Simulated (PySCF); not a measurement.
**C5H13NSi: density, localisation and related maps**

```csv
atom,x (Å),y (Å),z (Å)
C,-3.0218,0.5432,-0.5569
C,-1.5875,0.0917,-0.8032
C,-0.8624,-0.2476,0.4971
C,0.5682,-0.6715,0.2549
C,1.5097,-0.6781,1.4855
Si,2.0017,0.5552,0.1604
N,3.4709,0.2952,-0.7014
H,-3.0394,1.4327,0.0694
H,-3.5186,0.7748,-1.4964
H,-3.5863,-0.2388,-0.0530
H,-1.5897,-0.7865,-1.4535
H,-1.0356,0.8824,-1.3176
H,-1.4036,-1.0497,1.0109
H,-0.8727,0.6276,1.1512
H,0.6186,-1.5840,-0.3354
H,2.0743,-1.5862,1.6502
H,1.0580,-0.3330,2.4052
H,1.7631,1.9780,0.2983
H,3.5243,0.6053,-1.6583
H,3.9235,-0.6000,-0.6105
```

Geometry: GFN2-xTB.

Theory: PBE0/pcSseg-1, SCF density, gas phase, non-relativistic (PySCF 2.14.0).

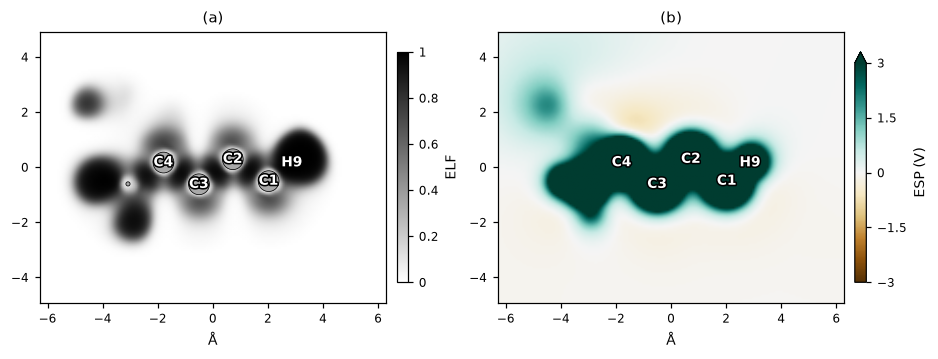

Figure 1. (a) electron localisation function; (b) electrostatic potential on the plane of atoms C2, C3 and C4. Grey discs cover the atomic cores in the ELF map.

### Describe what can be read from this map.

- The section cuts through C and H sites.
- C–C (1.51 Å): the ELF peaks at about 0.95 between the atoms (localised, covalent bonding).
- C–H (1.09 Å): the ELF climbs to about 1 towards the hydrogen, as it does in any bond to H: a covalent bond by its length.
- In this plane, outside the dense part of the molecule, the potential is most negative (−0.7 V) near C4.

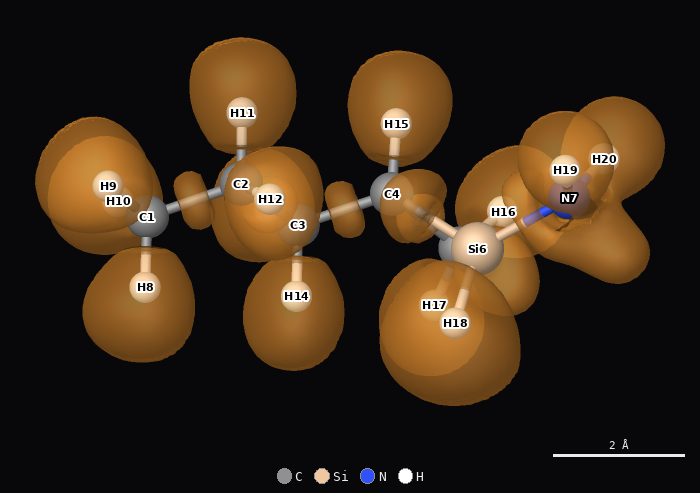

Figure 2. Isosurface of the electron localisation function at 0.8 (orange), seen from one side. Core shells and regions of very low density are left out.

### Where are the electrons localised?

The ELF exceeds this value in four regions between bonded C–C atoms (shared pairs), eleven regions around hydrogen nuclei, two regions on Si in which the atom's valence shell and bonds are merged and one joined region spread over several atoms (H, N), in which their bonds and any lone pairs are merged.


 Si–N (1.72 Å): the ELF peaks at about 0.90 between the atoms, as expected for a polar covalent bond.

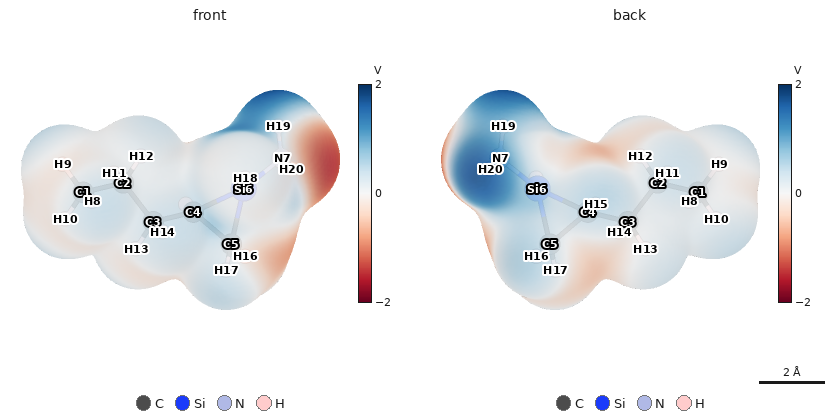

Figure 3. The molecular electrostatic potential painted on the density surface at 0.002 e/bohr³, seen from the front and from behind; the colour scale runs from red (negative) to blue (positive).

### Where is the surface potential most negative and most positive?

The most negative region (about −1.4 V) lies over N7, the most positive (about +1.7 V) over H19 and H20. N7 is a likely acceptor of a hydrogen bond.

### What dipole moment does the calculation give?

Its dipole moment is 1.44 D.

The PBE0/pcSseg-1 NMR shielding run behind this (20 atoms in its input) took 29 s of wall time on one thread of Arm Neoverse V2, with a peak memory of 0.85 GiB. The host was shared with other jobs, which can slow a run.
